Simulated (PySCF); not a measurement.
Run report: C6H9Cl, spin–spin coupling calculation

The run: spin–spin coupling calculation of C6H9Cl. Method and program: WP04/ANO-RCC-VDZP indirect spin-spin coupling, non-relativistic, IEF-PCM chloroform (PySCF 2.14.0).

The geometry comes from this level: GFN2-xTB. It belongs to a series of runs on one base structure; here: solvent chloroform; WP04/ANO-RCC-VDZP; damp 0.1.

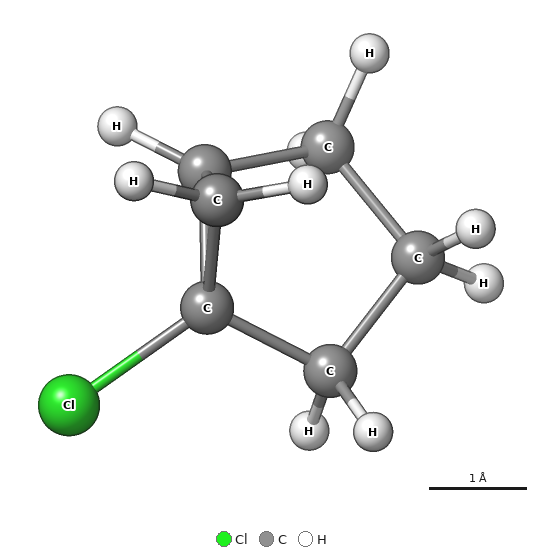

Figure 1. The input geometry (ball-and-stick view, seen at a tilt). Bond lengths as drawn: C–C 1.50 to 1.54 Å, C–Cl 1.76 Å and C–H 1.08 to 1.09 Å.

## Input file
```
{"job": {"kind": "j", "xc": "WP04", "basis": "ANO-RCC-VDZP", "solvent": "chloroform", "scf": {"damp": 0.1}}, "charge": 0, "multiplicity": 1}
Cl    -1.659640    -1.940744    -1.289924
C     -0.721482    -0.828656    -0.306195
C      0.758451    -1.120951    -0.196104
C      1.373080     0.213987     0.250562
C      0.437433     1.310572    -0.283170
C     -0.923893     0.654579    -0.362321
C     -1.386524    -0.130218     0.837084
H      1.135010    -1.413827    -1.177680
H      0.970364    -1.927806     0.506307
H      2.388152     0.332006    -0.124391
H      1.414888     0.257644     1.338508
H      0.741348     1.621590    -1.284017
H      0.438346     2.190076     0.361400
H     -1.667065     1.103451    -1.003845
H     -0.855101    -0.043958     1.771891
H     -2.450965    -0.268803     0.950484
```

The first line tells a small driver script what to run in PySCF; the rest is the geometry in Å.

Launched with:
```bash
OMP_NUM_THREADS=1 python <driver script> task.json out
```

## What the program printed
```
damping 0.10 in the first 6 cycles
final grid: 127344 points
cycle   1  E = -704.0883249329  dE =  8.812e-01  |g| = 5.984e-01  |ddm| = 5.642e+00
cycle   2  E = -704.0944972513  dE = -6.172e-03  |g| = 5.964e-01  |ddm| = 1.182e+00
cycle   3  E = -704.0779388239  dE =  1.656e-02  |g| = 6.555e-01  |ddm| = 1.212e+00
cycle   4  E = -704.0393183718  dE =  3.862e-02  |g| = 7.546e-01  |ddm| = 1.392e+00
cycle   5  E = -703.9880969049  dE =  5.122e-02  |g| = 8.815e-01  |ddm| = 1.606e+00
cycle   6  E = -703.7470265638  dE =  2.411e-01  |g| = 1.287e+00  |ddm| = 2.252e+00
cycle   7  E = -703.2861997450  dE =  4.608e-01  |g| = 1.869e+00  |ddm| = 3.084e+00
cycle   8  E = -704.1847871798  dE = -8.986e-01  |g| = 1.120e-01  |ddm| = 1.717e+00
cycle   9  E = -704.1852088693  dE = -4.217e-04  |g| = 1.058e-01  |ddm| = 1.901e-01
cycle  10  E = -704.1879191841  dE = -2.710e-03  |g| = 1.363e-02  |ddm| = 9.998e-02
cycle  11  E = -704.1879653737  dE = -4.619e-05  |g| = 3.456e-03  |ddm| = 1.644e-02
cycle  12  E = -704.1879680155  dE = -2.642e-06  |g| = 1.166e-03  |ddm| = 4.044e-03
cycle  13  E = -704.1879683797  dE = -3.641e-07  |g| = 1.619e-04  |ddm| = 1.341e-03
cycle  14  E = -704.1879683857  dE = -6.025e-09  |g| = 6.699e-05  |ddm| = 1.944e-04
cycle  15  E = -704.1879683868  dE = -1.083e-09  |g| = 1.421e-05  |ddm| = 6.641e-05
cycle  16  E = -704.1879683868  dE = -4.820e-11  |g| = 2.719e-06  |ddm| = 1.546e-05
converged SCF energy = -704.1879683868

Indirect spin-spin couplings (Hz)
  i      j    bonds     total        FC       PSO       DSO        SD
  1 C    2 C    1     92.136    93.033    -1.231     0.334         -
  1 C    3 C    2      3.013     3.008    -0.079     0.084         -
  1 C    4 C    2      3.662     3.680    -0.083     0.065         -
  1 C    5 C    1     52.212    53.360    -1.479     0.330         -
  1 C    6 C    1     52.176    53.232    -1.360     0.304         -
  1 C    7 H    2     -9.467    -9.479    -0.194     0.205         -
  1 C    8 H    2     -5.488    -5.506    -0.112     0.130         -
  1 C    9 H    3     10.948    10.930     0.326    -0.308         -
  1 C   10 H    3      0.148     0.001     0.150    -0.002         -
  1 C   11 H    3      0.205     0.193     0.087    -0.075         -
  1 C   12 H    3     11.458    11.466     0.322    -0.330         -
  1 C   13 H    2     -3.865    -3.823     0.054    -0.097         -
  1 C   14 H    2     -3.367    -3.554     0.243    -0.056         -
  1 C   15 H    2     -5.829    -5.843     0.062    -0.048         -
  2 C    3 C    1     72.416    72.581    -0.410     0.245         -
  2 C    4 C    2      0.594     0.755    -0.203     0.042         -
  2 C    5 C    2      3.001     3.136    -0.177     0.042         -
  2 C    6 C    2     -1.149    -1.087    -0.077     0.015         -
  2 C    7 H    1    117.332   115.596     0.735     1.000         -
  2 C    8 H    1    121.979   120.271     0.745     0.963         -
  2 C    9 H    2     -1.682    -1.725     0.126    -0.082         -
  2 C   10 H    2     -5.176    -5.185     0.042    -0.032         -
  2 C   11 H    3      0.094     0.138     0.034    -0.077         -
  2 C   12 H    3      6.260     6.361     0.299    -0.400         -
  2 C   13 H    3      1.381     1.505     0.281    -0.405         -
  2 C   14 H    3      3.471     3.412    -0.072     0.130         -
  2 C   15 H    3      1.873     1.984     0.300    -0.412         -
  3 C    4 C    1     71.251    71.268    -0.253     0.236         -
  3 C    5 C    2     -0.179    -0.097    -0.136     0.053         -
  3 C    6 C    3      0.240     0.187     0.025     0.028         -
  3 C    7 H    2     -5.315    -5.348     0.089    -0.056         -
  3 C    8 H    2     -1.513    -1.539     0.118    -0.093         -
  3 C    9 H    1    119.472   117.729     0.886     0.857         -
  3 C   10 H    1    116.675   114.904     0.855     0.916         -
  3 C   11 H    2     -5.047    -5.070     0.107    -0.084         -
  3 C   12 H    2     -2.334    -2.367     0.142    -0.109         -
  3 C   13 H    3      7.398     7.520     0.317    -0.439         -
  3 C   14 H    4      0.714     0.624    -0.204     0.294         -
  3 C   15 H    4     -0.427    -0.345     0.302    -0.384         -
  4 C    5 C    1     87.777    88.368    -0.865     0.274         -
  4 C    6 C    2     -1.857    -1.808    -0.057     0.008         -
  4 C    7 H    3      0.137     0.173     0.040    -0.076         -
  4 C    8 H    3      6.879     6.991     0.293    -0.405         -
  4 C    9 H    2     -2.331    -2.369     0.151    -0.113         -
  4 C   10 H    2     -5.181    -5.197     0.077    -0.061         -
  4 C   11 H    1    112.501   110.740     0.859     0.902         -
  4 C   12 H    1    119.756   118.033     0.839     0.884         -
  4 C   13 H    2      4.686     4.745     0.110    -0.169         -
  4 C   14 H    3      5.158     5.115    -0.052     0.095         -
  4 C   15 H    3      4.009     4.116     0.303    -0.410         -
  5 C    6 C    1     46.192    46.591    -0.656     0.257         -
  5 C    7 H    3      0.373     0.413     0.099    -0.139         -
  5 C    8 H    3      7.248     7.390     0.254    -0.395         -
  5 C    9 H    3      7.548     7.635     0.291    -0.378         -
  5 C   10 H    3      0.336     0.325     0.104    -0.093         -
  5 C   11 H    2     -5.142    -5.143    -0.041     0.042         -
  5 C   12 H    2     -3.885    -3.940     0.077    -0.022         -
  5 C   13 H    1    171.330   169.707     0.487     1.136         -
  5 C   14 H    2     -3.681    -3.837     0.343    -0.187         -
  5 C   15 H    2     -3.012    -3.124     0.263    -0.151         -
  6 C    7 H    3      7.286     7.431     0.310    -0.455         -
  6 C    8 H    3      3.104     3.087     0.045    -0.027         -
  6 C    9 H    4     -0.400    -0.321     0.317    -0.396         -
  6 C   11 H    3      9.228     9.374     0.307    -0.452         -
  6 C   12 H    3      3.537     3.515     0.067    -0.044         -
  6 C   13 H    2     -0.980    -1.028     0.266    -0.218         -
  6 C   14 H    1    150.770   149.138     0.653     0.979         -
  6 C   15 H    1    142.005   140.343     0.721     0.941         -
  7 H    8 H    2    -21.396   -21.304     1.864    -1.955         -
  7 H    9 H    3      9.108     8.825    -0.083     0.366         -
  7 H   10 H    3     10.895    11.527     1.809    -2.441         -
  7 H   12 H    4     -0.708    -0.274     1.385    -1.819         -
  7 H   13 H    4     -0.706    -0.433     0.868    -1.142         -
  7 H   14 H    4     -1.075    -0.655     1.298    -1.718         -
  7 H   15 H    4      1.157     1.680     1.396    -1.919         -
  8 H    9 H    3      0.727     0.971     0.938    -1.181         -
  8 H   10 H    3      8.461     8.171    -0.164     0.454         -
  8 H   11 H    4     -0.917    -0.468     1.390    -1.839         -
  8 H   12 H    4     -0.851    -0.472     1.286    -1.665         -
  8 H   13 H    4     -0.699    -0.141     1.551    -2.109         -
  8 H   15 H    4     -0.377    -0.112     0.913    -1.178         -
  9 H   10 H    2    -22.790   -22.526     1.920    -2.183         -
  9 H   11 H    3      8.484     8.269    -0.053     0.268         -
  9 H   12 H    3      0.530     0.822     0.950    -1.242         -
  9 H   13 H    4      0.348     0.762     1.344    -1.757         -
  9 H   14 H    5     -0.513    -0.250     0.915    -1.179         -
  9 H   15 H    5     -0.952    -0.510     1.380    -1.821         -
 10 H   11 H    3     10.862    11.554     1.832    -2.524         -
 10 H   12 H    3      8.462     8.221    -0.145     0.387         -
 10 H   13 H    4     -0.998    -0.534     1.422    -1.886         -
 10 H   14 H    5      0.384    -0.380    -1.924     2.689         -
 11 H   12 H    2    -21.373   -21.090     1.948    -2.231         -
 11 H   13 H    3      4.812     4.647     0.134     0.031         -
 11 H   14 H    4     -1.473    -1.031     1.310    -1.752         -
 12 H   13 H    3      0.582     0.768     0.833    -1.019         -
 12 H   14 H    4      0.176    -0.025    -0.310     0.511         -
 12 H   15 H    4     -0.760    -0.511     0.914    -1.163         -
 13 H   14 H    3      4.022     4.613     1.918    -2.509         -
 13 H   15 H    3      9.819     9.573     0.237     0.009         -
 14 H   15 H    2    -14.942   -14.606     2.336    -2.671         -
```

## Summary

```json
{"quantity": "outcome", "value": "converged"}
{"quantity": "total energy", "value": "−704.187968 hartree"}
{"quantity": "HOMO", "value": "−8.52 eV"}
{"quantity": "LUMO", "value": "−1.16 eV"}
{"quantity": "dipole moment", "value": "2.65 D"}
{"quantity": "hardware", "value": "1 CPU thread, shared host"}
{"quantity": "wall time", "value": "28 s"}
{"quantity": "peak memory", "value": "0.98 GiB"}
```

## Remarks

Settings chosen away from the usual ones: solvent chloroform; WP04/ANO-RCC-VDZP; damp 0.1.

Hardware: one thread of Arm Neoverse V2. The machine was shared with other jobs.
